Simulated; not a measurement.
# H-capped ZnSe nanowire along [110] (100 atoms): cheaper and dearer calculations compared, part 3 of 3

One fixed geometry of H-capped ZnSe nanowire along [110] (100 atoms) is solved on a ladder of settings. A setting counts as converged where the r.m.s. difference of forces stays under 1 % of the r.m.s. force.

Kohn-Sham DFT, PBE, PAW (set soft_2, large core), plane waves.

The cell: 32 Zn, 28 Se and 40 H. Caps of real hydrogen don't mimic the fractional bonds of a polar compound. Beside vacuum, support functions can miss their usual error bounds without a warning.

So far. Step 6 (Accuracy high): Forces differ from the reference by 0.006 meV/Å r.m.s., 0.0011 % of their size, well within a tolerance of 1 %. Step 7 (Small-core PAW): Forces differ from the reference by 1.6 meV/Å r.m.s., 0.32 % of their size.

**10. Distances and neighbours**

These statistics describe the geometry on which the runs were made.

Normalised to the volume that the atoms fill. g(r), total and by pair (bins of 0.2 Å):

```csv
r (Å),total,H-H,H-Zn,H-Se,Zn-Zn,Zn-Se,Se-Se
1.30,0.09,0.00,0.00,0.38,0.00,0.00,0.00
1.50,3.42,4.61,7.29,3.64,0.00,0.00,0.00
1.70,0.00,0.00,0.00,0.00,0.00,0.00,0.00
1.90,0.00,0.00,0.00,0.00,0.00,0.00,0.00
2.10,0.00,0.00,0.00,0.00,0.00,0.00,0.00
2.30,0.03,0.00,0.00,0.00,0.00,0.16,0.00
2.50,2.93,1.87,0.00,0.00,0.00,14.69,0.00
2.70,0.00,0.00,0.00,0.00,0.00,0.00,0.00
2.90,0.38,0.00,1.50,0.00,0.00,0.00,0.00
3.10,0.06,0.30,0.06,0.00,0.00,0.00,0.00
3.30,1.48,0.48,2.07,3.93,0.00,0.00,0.00
3.50,0.00,0.00,0.00,0.00,0.00,0.00,0.00
3.70,0.27,1.72,0.00,0.00,0.00,0.00,0.00
3.90,1.31,1.78,0.00,0.00,5.35,0.00,6.10
4.10,2.48,2.22,0.30,2.04,8.50,0.00,9.20
4.30,1.40,0.88,3.27,1.89,0.00,0.00,0.00
4.50,0.13,0.80,0.00,0.00,0.00,0.00,0.00
4.70,1.88,0.90,0.00,0.00,0.00,9.71,0.00
4.90,0.26,0.00,0.90,0.12,0.00,0.00,0.00
5.10,0.25,0.00,0.61,0.40,0.00,0.00,0.00
5.30,0.67,0.03,1.65,1.06,0.00,0.00,0.00
5.50,0.08,0.50,0.00,0.00,0.00,0.00,0.00
5.70,0.78,1.25,0.00,0.00,3.02,0.00,3.43
5.90,0.04,0.00,0.16,0.00,0.00,0.00,0.00
6.10,1.07,0.03,0.39,1.39,0.00,3.65,0.00
6.30,0.47,0.38,0.59,0.12,0.00,1.31,0.00
6.50,0.63,0.42,0.73,1.65,0.00,0.00,0.00
6.70,0.42,0.42,0.97,0.49,0.00,0.00,0.00
```

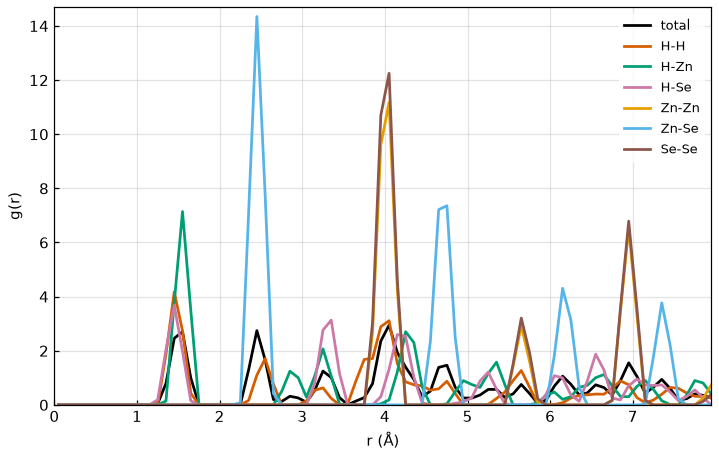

Pair distribution functions, lightly smoothed.

Bonds by pair of elements; cutoffs follow the first minimum of g(r), held within bounds set by covalent radii, and pairs that aren't listed don't count as bonded:

```csv
pair A-B,cutoff (Å),bonds,mean length (Å),spread (Å),shortest (Å),B about A,A about B
H-Zn,1.96,28,1.55,0.026,1.49,0.7,0.875
H-Se,1.88,12,1.46,0.034,1.40,0.3,0.429
Zn-Se,2.93,100,2.46,0.026,2.40,3.12,3.57
```

How many atoms have how many bonded neighbours:

```csv
element,mean,1,4
H,1,40,0
Se,4,0,28
Zn,4,0,32
```

Bond angles (no mean is given where the spread exceeds 20°):

```csv
angle,count,mean (°),spread (°)
Zn-Se-Zn,132,109,0.9
Se-Zn-Se,120,110,1
H-Zn-Se,60,109,1.3
H-Se-Zn,36,110,1.1
H-Zn-H,12,110,1.2
```

For some of the pairs, g(r) has its first main peak near 1.47 Å (H-H), 1.55 Å (H-Zn), 1.46 Å (H-Se), 4.01 Å (Zn-Zn), 2.46 Å (Zn-Se) and 4.01 Å (Se-Se). Counting bonds as in the table, all H atoms have 1, all Se atoms have 4 and all Zn atoms have 4 bonded neighbours. The Zn-Se-Zn angle averages 109° with a spread of 0.9°.

Local excerpt of 8 atoms (numbers count through the whole input) about Se44, which bears the longest force; x, y, z are measured from there.

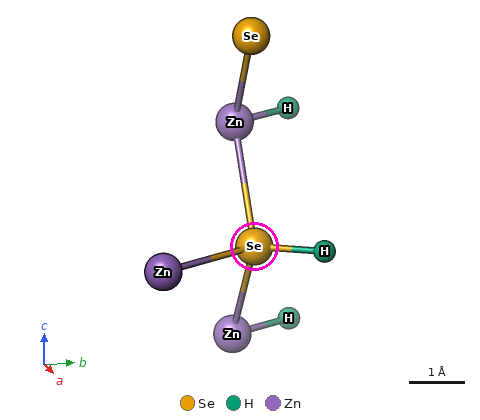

The atoms of the table, within 4.0 Å (arrows a, b, c point along x, y, z); some may hide others; the central atom is ringed.

```csv
atom,x,y,z,distance (Å),bonds,Löwdin charge (e),Fx,Fy,Fz (eV/Å)
Se44,0.00,0.00,0.00,0.00,4,-0.60,-0.62,-2.26,0.09
H88,0.82,1.13,0.04,1.40,1,0.17,1.15,1.58,0.00
Zn39,-1.40,-0.08,-1.99,2.44,4,1.22,-1.10,0.79,-0.08
Zn43,-1.41,-0.03,2.02,2.46,4,1.23,-0.74,0.19,-0.15
Zn59,1.42,-2.06,-0.02,2.51,4,1.25,-0.34,0.23,0.04
H87,-2.30,1.19,2.00,3.27,1,-0.52,-0.36,0.71,-0.01
H85,-2.30,1.21,-1.99,3.27,1,-0.52,0.03,0.12,-0.03
Se40,-0.02,-0.06,3.99,3.99,4,-0.60,0.41,-0.60,0.17
```

The column of bonds counts only the pairs H-Zn within 1.96 Å, H-Se within 1.88 Å, Zn-Se within 2.93 Å; other neighbours, such as metal atoms beside each other in a compound, aren't counted, and periodic images can show an atom twice.

**11. Outcome**

```
free energy per atom        : -1790.3720 eV/atom
r.m.s. force component      : 0.5026 eV/Å
wall time of the 6 DFT runs : 14 min
```

What this shows: Tightening the reference moves its forces by 0.0011 % with the preset high at the same cutoff, within the tolerance. No finished run tests a higher cutoff or a denser k-mesh on its own, so convergence there is open, and in a cell without a clear gap sampling can be the largest error. Of the other numerical variants, support functions low (0.32 %) stays within 1 % of the reference; Γ point alone (29 %) lies over 1 %. Among the changes of functional, dispersion, potentials or spin set against this reference, dispersion D3(BJ)+ATM moves the forces most, by 31 meV/Å r.m.s. (6.2 %). Differences between support functions and plane waves include what basis error the plane-wave run still has.

7 levels are partly filled by over 2 % (on the run's k-points), and the list of levels jumps by 0.80 eV between +0.02 and +0.82 eV: the Fermi level sits among few, sparse states, as at a band edge, among defect levels or in a metal whose levels bunch into shells on a coarse mesh. Counting bonds as in the table, all H atoms have 1, all Se atoms have 4 and all Zn atoms have 4 bonded neighbours.

Caveats: The geometry was built by rule and isn't relaxed at this level: its force components are 0.50 eV/Å r.m.s.

Wall times in the study that this comes from, which may hold more runs than are used here (Zn8H10Se7, 100 atoms, cutoff 420 eV), all on 8 threads of Arm Neoverse V2, shared host:

| run | level | k-mesh | runs | wall time |
| --- | --- | --- | --- | --- |
| SCF and DOS | PBE | 1×1×2 | 3 | 2.7 to 3.2 min each |
| SCF and DOS (altered settings) | PBE | 1×1×1 | 1 | 69 s |
| SCF | PBE, low-accuracy support functions | 1×1×2 | 1 | 2 min |
| SCF and DOS | PBE+D3(BJ) | 1×1×2 | 1 | 2.6 min |

[Logs are printed without paths, hosts, clocks, repeated set-up lines and the standing remarks that a program may print on its own settings, such as how far it seeks lower states.]

[Hosts, paths, dates, database ids (printed as entryN), source tags and the programs' standing remarks are cut or masked in the printed files.]
